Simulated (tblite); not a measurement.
**C₂H₁₀O₂PSi₂: geometry relaxation (part 1 of 2)**

The run: geometry relaxation of C₂H₁₀O₂PSi₂, multiplicity 2, SMILES [O]P(=O)(C[SiH3])C[SiH3]. Method and program: GFN2-xTB geometry optimisation, gas phase (tblite 0.8.0).

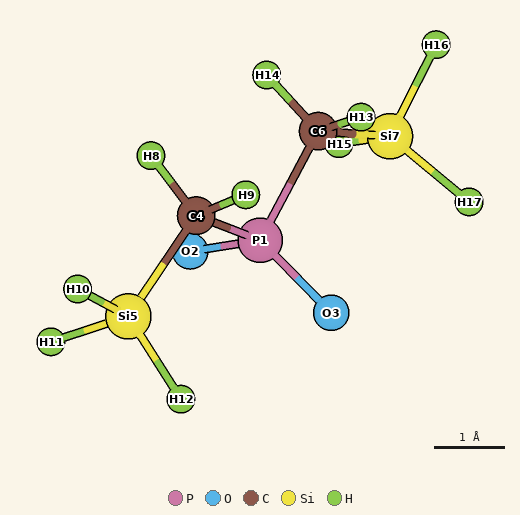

The starting structure (ball-and-stick view, seen at a tilt; atoms are numbered from 1 in the order of the input). Bond lengths as drawn: C–H 1.08 to 1.12 Å, C–P 1.80 Å, C–Si 1.83 Å, H–Si 1.48 to 1.52 Å and O–P 1.50 to 1.52 Å.

### Summary

| quantity | value |
| --- | --- |
| outcome | converged |
| total energy | −639.9619 eV |
| hardware | 1 CPU thread, shared host |
| wall time | 3.2 s |
| peak memory | 0.18 GiB |

### The input
```
{"job": {"kind": "relax", "xc": "GFN2-xTB", "basis": "xTB"}, "charge": 0, "multiplicity": 2}
P      0.007814    -0.508252    -0.559545
O      0.006295    -0.836798    -2.047937
O      0.003798    -1.569568     0.503535
C     -1.378703     0.593657    -0.255976
Si    -2.956804    -0.291116    -0.504423
C      1.378066     0.618570    -0.247060
Si     2.966642    -0.260498    -0.499925
H     -1.319568     1.466419    -0.919691
H     -1.301875     0.996642     0.786921
H     -4.061682     0.716295    -0.215811
H     -3.255565    -0.698040    -1.906382
H     -3.256386    -1.386684     0.440697
H      1.314743     0.978220     0.773765
H      1.293764     1.499135    -0.904755
H      3.256726    -0.661971    -1.893253
H      4.060785     0.712732    -0.228513
H      3.262914    -1.369221     0.445575
```

The first line tells a small driver script what to run in tblite; the rest is the geometry in Å.

Run as:
```bash
OMP_NUM_THREADS=1 python <driver script> task.json out
```

### Output
```
step      E/eV     max force
  0    -639.43217    2.903
  1    -639.77201    0.942
  2    -639.82447    0.432
  3    -639.86077    0.408
  4    -639.87356    0.304
  5    -639.88568    0.206
  6    -639.89384    0.215
  7    -639.89818    0.171
  8    -639.90330    0.165
  9    -639.90877    0.194
 10    -639.91462    0.149
 11    -639.91924    0.167
 12    -639.92274    0.157
 13    -639.92615    0.142
 14    -639.93059    0.212
 15    -639.93598    0.236
 16    -639.94075    0.159
 17    -639.94381    0.129
 18    -639.94601    0.103
 19    -639.94811    0.139
 20    -639.94975    0.116
 21    -639.95055    0.068
 22    -639.95090    0.064
 23    -639.95124    0.057
 24    -639.95184    0.082
 25    -639.95272    0.095
 26    -639.95367    0.073
 27    -639.95440    0.055
 28    -639.95490    0.062
 29    -639.95538    0.077
 30    -639.95594    0.078
 31    -639.95653    0.056
 32    -639.95713    0.054
 33    -639.95772    0.061
 34    -639.95825    0.060
 35    -639.95865    0.054
 36    -639.95897    0.051
 37    -639.95938    0.059
 38    -639.96002    0.100
 39    -639.96082    0.116
 40    -639.96141    0.080
 41    -639.96163    0.029
 42    -639.96170    0.024
 43    -639.96176    0.017
 44    -639.96181    0.022
 45    -639.96185    0.019
 46    -639.96189    0.021
 47    -639.96191    0.014
 48    -639.96193    0.010
 49    -639.96194    0.010
 50    -639.96194    0.007
```

### Trajectory as extended XYZ (Å, eV, eV/Å), 26 frames, from step=0 to step=50
```
17
Properties=species:S:1:pos:R:3:forces:R:3 step=0 energy=-639.43217
P     0.0078   -0.5083   -0.5595    0.0690  -2.4450  -1.4490
O     0.0063   -0.8368   -2.0479    0.0090   0.2400   1.7580
O     0.0038   -1.5696    0.5035    0.0300   0.6140  -0.8000
C    -1.3787    0.5937   -0.2560    0.2590   2.4780   1.1720
Si   -2.9568   -0.2911   -0.5044   -2.6670  -1.0480  -0.4620
C     1.3781    0.6186   -0.2471   -0.1920   1.9790   0.2270
Si    2.9666   -0.2605   -0.4999    2.2600  -1.2860  -0.3800
H    -1.3196    1.4664   -0.9197    0.1630  -0.2570   0.0020
H    -1.3019    0.9966    0.7869    0.0620  -0.4230  -0.6690
H    -4.0617    0.7163   -0.2158    0.6520  -0.1700  -0.0380
H    -3.2556   -0.6980   -1.9064    0.3830   0.0820   0.4380
H    -3.2564   -1.3867    0.4407    0.3510   0.1750  -0.1950
H     1.3147    0.9782    0.7738   -0.1860  -0.0090   0.2440
H     1.2938    1.4991   -0.9048   -0.0860  -0.3610   0.0880
H     3.2567   -0.6620   -1.8933   -0.3620   0.0070   0.2590
H     4.0608    0.7127   -0.2285   -0.3580   0.1350   0.0810
H     3.2629   -1.3692    0.4456   -0.3870   0.2870  -0.2770
17
Properties=species:S:1:pos:R:3:forces:R:3 step=2 energy=-639.82447
P     0.0084   -0.5477   -0.5777   -0.0500   0.2180  -0.1810
O     0.0063   -0.8395   -2.0276   -0.0090  -0.2840  -0.0180
O     0.0048   -1.5647    0.4894    0.0280  -0.3940   0.0350
C    -1.3817    0.6383   -0.2346   -0.4210  -0.0010  -0.1010
Si   -3.0141   -0.3091   -0.5134   -0.3730   0.0470   0.0080
C     1.3812    0.6537   -0.2413    0.3680   0.0160   0.1000
Si    3.0154   -0.2864   -0.5077    0.3410  -0.0510  -0.0510
H    -1.3139    1.4665   -0.9236    0.1510   0.2060  -0.1540
H    -1.2987    0.9903    0.7799    0.1110   0.0910   0.3040
H    -4.0451    0.7129   -0.2165    0.1790   0.0870   0.0290
H    -3.2451   -0.6973   -1.8981    0.2160  -0.0770  -0.0580
H    -3.2468   -1.3850    0.4374    0.2040  -0.1220   0.0330
H     1.3087    0.9802    0.7844   -0.1450   0.1140   0.2660
H     1.2902    1.4972   -0.9076   -0.0960   0.1750  -0.1770
H     3.2468   -0.6636   -1.8901   -0.2070  -0.1380  -0.1660
H     4.0523    0.7181   -0.2257   -0.0740   0.2270   0.1000
H     3.2522   -1.3646    0.4401   -0.2230  -0.1150   0.0320
17
Properties=species:S:1:pos:R:3:forces:R:3 step=4 energy=-639.87356
P     0.0057   -0.5476   -0.5785   -0.0240   0.1880  -0.1930
O     0.0058   -0.8573   -2.0298   -0.0040  -0.1010   0.2600
O     0.0066   -1.5790    0.4812    0.0130  -0.1210  -0.0900
C    -1.4041    0.6479   -0.2342   -0.0270  -0.0530  -0.0320
Si   -3.0433   -0.3111   -0.5145    0.2320   0.0160   0.0430
C     1.4010    0.6623   -0.2348    0.0340  -0.0370   0.0140
Si    3.0423   -0.2934   -0.5120   -0.1360   0.1390  -0.0020
H    -1.3046    1.4772   -0.9318    0.0360  -0.0040   0.0720
H    -1.2924    0.9933    0.7922   -0.0040   0.0090  -0.0770
H    -4.0339    0.7195   -0.2144   -0.1280   0.2640   0.0810
H    -3.2306   -0.7019   -1.9005    0.1380  -0.0900  -0.1190
H    -3.2330   -1.3919    0.4386    0.1390  -0.1180   0.0370
H     1.2996    0.9867    0.7995   -0.0330   0.0390  -0.0760
H     1.2847    1.5049   -0.9163    0.0090  -0.0760   0.0950
H     3.2328   -0.6721   -1.8995   -0.1430  -0.1210  -0.1490
H     4.0471    0.7329   -0.2192    0.0440   0.2120   0.0830
H     3.2372   -1.3709    0.4412   -0.1470  -0.1450   0.0550
17
Properties=species:S:1:pos:R:3:forces:R:3 step=6 energy=-639.89384
P     0.0034   -0.5404   -0.5784    0.0220  -0.0220  -0.0760
O     0.0054   -0.8727   -2.0219    0.0000   0.0270   0.0560
O     0.0081   -1.5876    0.4668   -0.0010  -0.0100   0.0230
C    -1.4135    0.6501   -0.2354    0.2130   0.0240   0.0140
Si   -3.0435   -0.3110   -0.5127    0.0070   0.0280  -0.0180
C     1.4100    0.6640   -0.2310   -0.1720  -0.0340  -0.0100
Si    3.0469   -0.2891   -0.5141   -0.0240  -0.0170  -0.0040
H    -1.2985    1.4813   -0.9304   -0.0200  -0.0350   0.0820
H    -1.2902    0.9949    0.7916   -0.0440  -0.0050  -0.1090
H    -4.0359    0.7384   -0.2084    0.0330   0.0360   0.0170
H    -3.2145   -0.7096   -1.9080    0.1220  -0.0250   0.0560
H    -3.2172   -1.4021    0.4410    0.1210  -0.0060  -0.0380
H     1.2937    0.9921    0.8009    0.0130   0.0200  -0.0760
H     1.2831    1.5035   -0.9138    0.0350  -0.0470   0.0780
H     3.2167   -0.6834   -1.9117   -0.1270  -0.0280   0.0750
H     4.0469    0.7529   -0.2111   -0.0500   0.0510   0.0220
H     3.2202   -1.3817    0.4438   -0.1290   0.0430  -0.0910
17
Properties=species:S:1:pos:R:3:forces:R:3 step=8 energy=-639.90330
P     0.0036   -0.5387   -0.5794    0.0210  -0.1500   0.0480
O     0.0052   -0.8793   -2.0174    0.0040   0.0420  -0.1600
O     0.0088   -1.5917    0.4602   -0.0060   0.0060   0.0930
C    -1.4055    0.6500   -0.2365    0.0430  -0.0400  -0.0160
Si   -3.0405   -0.3080   -0.5121   -0.0220   0.0420   0.0050
C     1.4043    0.6609   -0.2299   -0.0440  -0.0350  -0.0110
Si    3.0455   -0.2861   -0.5150   -0.0130   0.0050   0.0080
H    -1.2964    1.4822   -0.9248    0.0090   0.0520  -0.0270
H    -1.2918    0.9961    0.7858   -0.0010   0.0250   0.0540
H    -4.0347    0.7507   -0.2043    0.1280  -0.0830  -0.0190
H    -3.1977   -0.7154   -1.9085    0.0980   0.0050   0.0910
H    -3.2005   -1.4076    0.4394    0.1030   0.0590  -0.0700
H     1.2913    0.9963    0.7969   -0.0030   0.0110   0.0320
H     1.2845    1.5002   -0.9078    0.0010   0.0430  -0.0320
H     3.1995   -0.6913   -1.9133   -0.0990   0.0090   0.1080
H     4.0430    0.7664   -0.2056   -0.1230  -0.0540  -0.0180
H     3.2025   -1.3850    0.4393   -0.0960   0.0640  -0.0880
17
Properties=species:S:1:pos:R:3:forces:R:3 step=10 energy=-639.91462
P     0.0053   -0.5479   -0.5816   -0.0090  -0.1130   0.0400
O     0.0053   -0.8837   -2.0207    0.0120   0.0180  -0.1340
O     0.0092   -1.5979    0.4604   -0.0080  -0.0140   0.0730
C    -1.3919    0.6479   -0.2388   -0.1430   0.0080  -0.0030
Si   -3.0364   -0.3013   -0.5109    0.1210   0.0080   0.0230
C     1.3936    0.6554   -0.2292    0.0970   0.0640   0.0060
Si    3.0411   -0.2813   -0.5156   -0.1170   0.0610   0.0220
H    -1.2928    1.4867   -0.9193    0.0550   0.0450  -0.0810
H    -1.2938    0.9992    0.7818    0.0610   0.0060   0.1170
H    -4.0234    0.7603   -0.2003    0.1050  -0.0910  -0.0240
H    -3.1680   -0.7226   -1.9022    0.0460   0.0150   0.0240
H    -3.1707   -1.4100    0.4320    0.0560   0.0610  -0.0330
H     1.2880    1.0021    0.7938   -0.0340  -0.0340   0.0770
H     1.2863    1.4988   -0.9024   -0.0520   0.0550  -0.0980
H     3.1693   -0.7009   -1.9070   -0.0440   0.0190   0.0150
H     4.0280    0.7794   -0.1999   -0.1120  -0.0900  -0.0370
H     3.1720   -1.3847    0.4270   -0.0350  -0.0180   0.0160
17
Properties=species:S:1:pos:R:3:forces:R:3 step=12 energy=-639.92274
P     0.0062   -0.5607   -0.5839   -0.0220   0.0770  -0.0150
O     0.0063   -0.8849   -2.0283    0.0120  -0.0100   0.0770
O     0.0088   -1.6034    0.4655   -0.0080   0.0010  -0.0410
C    -1.3872    0.6493   -0.2394   -0.0170   0.0830   0.0360
Si   -3.0264   -0.2966   -0.5095    0.1500  -0.0430  -0.0150
C     1.3885    0.6565   -0.2285   -0.0140   0.1030   0.0080
Si    3.0307   -0.2759   -0.5148   -0.1340  -0.0270   0.0090
H    -1.2869    1.4914   -0.9193    0.0640  -0.0240  -0.0360
H    -1.2916    1.0010    0.7842    0.0780  -0.0260   0.0340
H    -4.0083    0.7612   -0.1989    0.0270  -0.0370  -0.0100
H    -3.1431   -0.7267   -1.8956    0.0130   0.0100  -0.0530
H    -3.1450   -1.4079    0.4246    0.0230  -0.0040   0.0430
H     1.2835    1.0039    0.7955   -0.0490  -0.0450   0.0350
H     1.2843    1.5003   -0.9039   -0.0760   0.0160  -0.0620
H     3.1440   -0.7063   -1.9007   -0.0120   0.0210  -0.0560
H     4.0100    0.7831   -0.1982   -0.0310  -0.0400  -0.0250
H     3.1471   -1.3849    0.4185   -0.0030  -0.0550   0.0720
17
Properties=species:S:1:pos:R:3:forces:R:3 step=14 energy=-639.93059
P     0.0053   -0.5660   -0.5849   -0.0070   0.1670  -0.0040
O     0.0081   -0.8863   -2.0305    0.0010  -0.0090   0.1530
O     0.0077   -1.6070    0.4664   -0.0070   0.0470  -0.1000
C    -1.3841    0.6572   -0.2368    0.2000   0.0600   0.0370
Si   -3.0060   -0.2963   -0.5099   -0.0070  -0.0650  -0.0490
C     1.3824    0.6661   -0.2274   -0.1690   0.0290  -0.0050
Si    3.0106   -0.2745   -0.5133   -0.0160  -0.1450  -0.0180
H    -1.2761    1.4940   -0.9231    0.0470  -0.0240   0.0270
H    -1.2825    1.0008    0.7902    0.0630   0.0010  -0.0340
H    -3.9918    0.7570   -0.1992    0.0030  -0.0300  -0.0110
H    -3.1208   -0.7289   -1.8941    0.0100   0.0060  -0.0770
H    -3.1211   -1.4059    0.4219    0.0150  -0.0540   0.0840
H     1.2752    1.0017    0.8007   -0.0530   0.0130  -0.0180
H     1.2755    1.5040   -0.9111   -0.0760   0.0100   0.0230
H     3.1216   -0.7084   -1.8993   -0.0100   0.0280  -0.0430
H     3.9910    0.7813   -0.1995    0.0090  -0.0210  -0.0150
H     3.1259   -1.3890    0.4170   -0.0060  -0.0150   0.0500
17
Properties=species:S:1:pos:R:3:forces:R:3 step=16 energy=-639.94075
P     0.0032   -0.5623   -0.5841    0.0160   0.0500   0.0210
O     0.0109   -0.8896   -2.0255   -0.0150   0.0230   0.0140
O     0.0056   -1.6087    0.4604   -0.0030   0.0600  -0.0170
C    -1.3676    0.6707   -0.2316    0.1530  -0.0430  -0.0070
Si   -2.9756   -0.3003   -0.5130   -0.1160  -0.0500  -0.0230
C     1.3640    0.6807   -0.2261   -0.0900  -0.0760  -0.0120
Si    2.9795   -0.2812   -0.5124    0.0840  -0.1060  -0.0260
H    -1.2562    1.4976   -0.9269    0.0310   0.0450   0.0710
H    -1.2640    1.0018    0.7979    0.0460   0.0740  -0.0410
H    -3.9677    0.7490   -0.2003    0.0040  -0.0510  -0.0230
H    -3.0870   -0.7320   -1.8984    0.0160   0.0090  -0.0580
H    -3.0846   -1.4072    0.4243    0.0180  -0.0450   0.0630
H     1.2586    1.0003    0.8070   -0.0520   0.1000  -0.0610
H     1.2567    1.5108   -0.9197   -0.0610   0.0270   0.1110
H     3.0877   -0.7099   -1.9014   -0.0140   0.0250  -0.0160
H     3.9635    0.7769   -0.2025   -0.0040  -0.0630  -0.0170
H     3.0940   -1.3970    0.4194   -0.0170   0.0220   0.0220
17
Properties=species:S:1:pos:R:3:forces:R:3 step=18 energy=-639.94601
P     0.0031   -0.5582   -0.5834    0.0120  -0.0800  -0.0110
O     0.0112   -0.8901   -2.0224   -0.0160   0.0290  -0.0870
O     0.0045   -1.6068    0.4571    0.0030   0.0080   0.0710
C    -1.3532    0.6745   -0.2298   -0.0840  -0.0340  -0.0190
Si   -2.9654   -0.3050   -0.5154    0.0000  -0.0270   0.0110
C     1.3517    0.6834   -0.2260    0.0890  -0.0380   0.0050
Si    2.9680   -0.2890   -0.5133    0.0150   0.0090  -0.0090
H    -1.2446    1.5021   -0.9243    0.0220   0.0520   0.0570
H    -1.2523    1.0067    0.7990    0.0360   0.0690  -0.0230
H    -3.9564    0.7431   -0.2020   -0.0160  -0.0400  -0.0220
H    -3.0691   -0.7333   -1.9041    0.0160   0.0120  -0.0190
H    -3.0653   -1.4105    0.4289    0.0170  -0.0050   0.0150
H     1.2474    1.0058    0.8062   -0.0370   0.0860  -0.0430
H     1.2441    1.5154   -0.9169   -0.0370   0.0220   0.0880
H     3.0700   -0.7097   -1.9041   -0.0100   0.0070  -0.0280
H     3.9501    0.7715   -0.2047    0.0050  -0.0710  -0.0150
H     3.0770   -1.4004    0.4222   -0.0140   0.0000   0.0280
17
Properties=species:S:1:pos:R:3:forces:R:3 step=20 energy=-639.94975
P     0.0040   -0.5601   -0.5846   -0.0060  -0.0470  -0.0250
O     0.0102   -0.8879   -2.0250   -0.0100   0.0020  -0.0340
O     0.0040   -1.6046    0.4598    0.0060  -0.0240   0.0380
C    -1.3479    0.6753   -0.2295   -0.1140   0.0220  -0.0020
Si   -2.9605   -0.3107   -0.5167    0.0770  -0.0040   0.0120
C     1.3486    0.6825   -0.2255    0.0720   0.0310   0.0190
Si    2.9629   -0.2953   -0.5149   -0.0480   0.0340   0.0000
H    -1.2358    1.5084   -0.9178   -0.0050   0.0110   0.0180
H    -1.2420    1.0149    0.7971    0.0070   0.0120  -0.0160
H    -3.9509    0.7357   -0.2049   -0.0440  -0.0220  -0.0140
H    -3.0572   -0.7328   -1.9094    0.0140   0.0080   0.0160
H    -3.0526   -1.4134    0.4336    0.0130   0.0080  -0.0130
H     1.2375    1.0159    0.8021   -0.0020   0.0190   0.0050
H     1.2331    1.5198   -0.9081    0.0030   0.0010   0.0090
H     3.0587   -0.7086   -1.9079   -0.0080  -0.0090  -0.0290
H     3.9430    0.7623   -0.2074    0.0550  -0.0310  -0.0030
H     3.0659   -1.4021    0.4263   -0.0120  -0.0120   0.0180
17
Properties=species:S:1:pos:R:3:forces:R:3 step=22 energy=-639.95090
P     0.0040   -0.5624   -0.5856   -0.0070   0.0180   0.0020
O     0.0095   -0.8870   -2.0272   -0.0080  -0.0090   0.0200
O     0.0040   -1.6045    0.4620    0.0040  -0.0030  -0.0180
C    -1.3500    0.6771   -0.2292    0.0070   0.0170   0.0020
Si   -2.9552   -0.3130   -0.5168    0.0040   0.0080   0.0040
C     1.3495    0.6843   -0.2245   -0.0210   0.0180   0.0110
Si    2.9585   -0.2966   -0.5154   -0.0030   0.0020  -0.0040
H    -1.2328    1.5110   -0.9153   -0.0210   0.0060  -0.0030
H    -1.2379    1.0181    0.7962   -0.0120  -0.0030  -0.0030
H    -3.9503    0.7310   -0.2070   -0.0360  -0.0310  -0.0150
H    -3.0521   -0.7321   -1.9104    0.0170   0.0020   0.0170
H    -3.0472   -1.4138    0.4347    0.0150  -0.0030  -0.0100
H     1.2339    1.0198    0.8016    0.0120   0.0020   0.0220
H     1.2292    1.5218   -0.9054    0.0180   0.0020  -0.0140
H     3.0541   -0.7083   -1.9102   -0.0120  -0.0080  -0.0040
H     3.9428    0.7570   -0.2088    0.0590  -0.0240  -0.0020
H     3.0613   -1.4030    0.4284   -0.0160   0.0050  -0.0040
```

Hardware used: one thread of Intel Xeon 6975P-C. The machine was shared with other jobs.
